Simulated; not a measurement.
# GeH₂+ (doublet): trial inputs and their diagnosis at distance Ge1–H2 = 3.351 Å

2 inputs are run for GeH₂+ (doublet) as typed; the log has to tell whether the result can be used and what must change.

The runs use an electronic-structure code, Gaussian basis; the settings change from run to run.

20 further runs of the same task are left out: 2 for a known fault of the program, 15 that didn't finish, 3 set aside as unsound or not needed.

## Step 1: What is computed

The geometry derives from a PBE0/def2-TZVP stationary point (not a proven minimum). One bond is set to the value named and the two fragments are kept rigid. No spin-orbit coupling is included. The filled d shell of Ge may be among the frozen orbitals whatever the setting's name suggests; the logs give the count.

3 atoms, charge 1, spin multiplicity 2.

Atoms are counted from 1 here; the program's logs count them from 0.

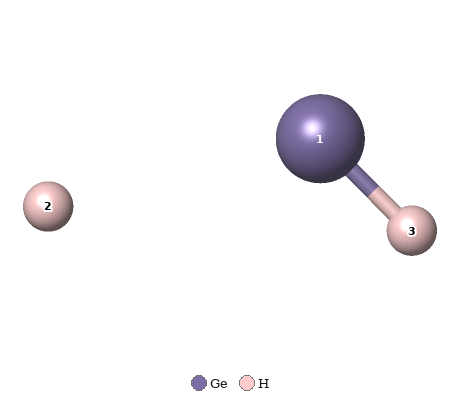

The geometry (germanium purple, hydrogen pink); atoms are numbered from 1 in the order of the file.

## Step 2: Try 1

Input file in.yaml:

```yaml
crystal:
  periodic: [false, false, false]
  atoms:
    - {symbol: Ge, position_ang: [0.000000, -0.032639, 0.021135]}
    - {symbol: H, position_ang: [0.000000, 1.619770, -2.894126]}
    - {symbol: H, position_ang: [0.000000, 0.732481, 1.370997]}
basis:
  gaussian: {orbitals: STO-3G}
total_charge: 1
magnetization: {spin_polarized: false, initial_magnetization: 1}
hamiltonian: {xc: pbe0}
correlation: {method: sc_nevpt2, electrons: valence, active_space: {window: {electrons: 3, orbitals: 3}}}
accuracy: high
```

Started as:

```
dft run in.yaml --threads 1 --pin off --events-out ev --progress --plain --max-ram 2393MiB
```

The program printed:

```text
Error: invalid value for `correlation.active_space`: it starts from restricted Hartree–Fock orbitals; set hamiltonian.xc: hf without magnetization.spin_polarized
```

Run time: 0.06 s. Hardware: 1 thread of AMD EPYC, shared host.

Diagnosis: The run was refused. An active space is asked on a functional's orbitals. Cure: start from Hartree-Fock.

## Step 3: Try 2

Input file in.yaml:

```yaml
crystal:
  periodic: [false, false, false]
  atoms:
    - {symbol: Ge, position_ang: [0.000000, -0.032639, 0.021135]}
    - {symbol: H, position_ang: [0.000000, 1.619770, -2.894126]}
    - {symbol: H, position_ang: [0.000000, 0.732481, 1.370997]}
basis:
  gaussian: {orbitals: aug-cc-pVDZ}
total_charge: 1
magnetization: {spin_polarized: false, initial_magnetization: 1}
correlation: {active_space: {window: {electrons: 1, orbitals: 2}, states: [{multiplicity: 2, weights: [1, 0.5]}], root: 0}}
scf: {lower_state_search: off}
nroots: 3
output: {forces: true}
```

Launched as before.

The program printed:

```text
Error: YAML parse error: error: line 13 column 1: unknown field `nroots`, expected one of crystal, accuracy, basis, kpoints, hamiltonian, magnetization, projection, total_charge, correlation, batch, efield, external_charges, scf, relax, neb, saddle, md, ramp, phonons, dielectric, real_time, elastic, magnetic_configurations, gw, evaluate, workflow, output, checkpoint, execution
  --> <input>:13:1
   |
11 | correlation: {active_space: {window: {electrons: 1, orbitals: 2},…
12 | scf: {lower_state_search: off}
13 | nroots: 3
   | ^ unknown field `nroots`, expected one of crystal, accuracy, basis, kpoints, hamiltonian, magnetization, projection, total_charge, correlation, batch, efield, external_charges, scf, relax, neb, saddle, md, ramp, phonons, dielectric, real_time, elastic, magnetic_configurations, gw, evaluate, workflow, output, checkpoint, execution
14 | output: {forces: true}
   |
```

It took 0.03 s on 1 thread of AMD EPYC, shared host.

Diagnosis: The run was refused. The input holds a key that the program doesn't read here. Cure: remove it or spell it as the reference does.

## Step 4: How the runs ended

```
try                    level    ended                                                     cause    time
  1       NEVPT2(3,3)/STO-3G  refused       an active space is asked on a functional's orbitals  0.06 s
  2  CASSCF(1,2)/aug-cc-pVDZ  refused  the input holds a key that the program doesn't read here  0.03 s
```

2 refused.
